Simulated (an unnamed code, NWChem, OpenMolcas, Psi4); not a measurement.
Errors in the dipole moment

7 molecules with halogens; the dipole moment in D, computed less measured. Shapes, held fixed at every level: PBE0-D4/def2-TZVP. No vibrational averaging. Dipoles are compared by magnitude; molecules under 1 D, whose direction can flip, are left out. Programs: unnamed code, NWChem 7.3.0, OpenMolcas 26.06, Psi4 1.11. A level may come from different programs for different species; with the same settings they agree closely. Measured values: NIST CCCBDB.

Levels: A = HF/STO-3G; B = PBE/def2-SVPD; C = r2SCAN-D4/def2-TZVPP; D = B3LYP/6-31G* (spherical functions); E = B3LYP-D4/def2-TZVPP.

```
                    molecule  measured      A      B      C      D      E
     CH2Br2 (dibromomethane)      1.43  +0.14  -0.05  +0.10  +0.21  +0.06
    CHCl2F (SMILES FC(Cl)Cl)      1.29  +0.48  -0.09  -0.06  +0.05  -0.04
     CHF3 (trifluoromethane)      1.65  -0.56  -0.15  -0.15  -0.26  -0.08
C2H2F2 (vinylidene fluoride)      1.38  -0.77  -0.22  -0.34  -0.43  -0.21
       C2H3Cl (SMILES C=CCl)      1.45  +0.61  -0.08  -0.09  +0.06  -0.10
   C2HF3 (trifluoroethylene)      1.40  -0.57  -0.24  -0.26  -0.29  -0.17
        C2H5Br (bromoethane)      2.03  -0.15  +0.07  +0.18  +0.21  +0.10
```

(1) Sum up the errors.

Answers

(1) 
```json
{"level": "HF/STO-3G", "kind": "Hartree–Fock", "mean error": "-0.117", "mean absolute error": "0.469", "worst case": "C2H2F2"}
{"level": "PBE/def2-SVPD", "kind": "GGA", "mean error": "-0.109", "mean absolute error": "0.129", "worst case": "C2HF3"}
{"level": "r2SCAN-D4/def2-TZVPP", "kind": "meta-GGA", "mean error": "-0.089", "mean absolute error": "0.169", "worst case": "C2H2F2"}
{"level": "B3LYP/6-31G* (spherical functions)", "kind": "global hybrid", "mean error": "-0.064", "mean absolute error": "0.216", "worst case": "C2H2F2"}
{"level": "B3LYP-D4/def2-TZVPP", "kind": "global hybrid", "mean error": "-0.063", "mean absolute error": "0.109", "worst case": "C2H2F2"}
```

On this set B3LYP-D4/def2-TZVPP has the smallest mean absolute error and HF/STO-3G the largest. PBE/def2-SVPD is too low in 6 of 7; r2SCAN-D4/def2-TZVPP is too low in 5 of 7; B3LYP-D4/def2-TZVPP is too low in 5 of 7. The levels differ in basis as well as in method. The tabulated value of C2HF3 is in doubt (older tables, estimates, or at odds with other calculations) and kept here. Over the 6 molecules whose values aren't doubted the mean absolute errors are A 0.452; B 0.110; C 0.153; D 0.203; E 0.098. The smallest two are near a tie. Relativity is left out for Br. The set is small.

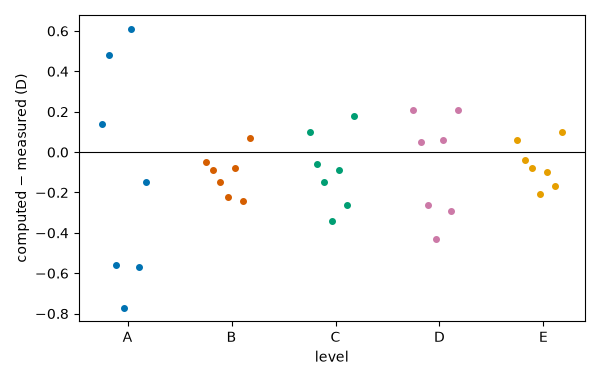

Errors of each level, one point a molecule.

Run times, on various AMD EPYC, Arm Neoverse and Intel Xeon processors (where recorded), for example: B3LYP-D4/def2-TZVPP single point in the unnamed code (7 runs, 5 to 8 atoms), 0.85 to 4 s each on 2 to 4 threads; r2SCAN-D4/def2-TZVPP single point in the unnamed code (7 runs, 5 to 8 atoms), 0.9 to 5.5 s each on 2 to 4 threads; PBE0-D4/def2-TZVP vibrational analysis in the unnamed code (7 runs, 5 to 8 atoms), 11 to 80 s each on 2 to 4 threads. Each time covers all that its run computed. Some hosts were shared, so the times are rough. The unnamed code was a development build.
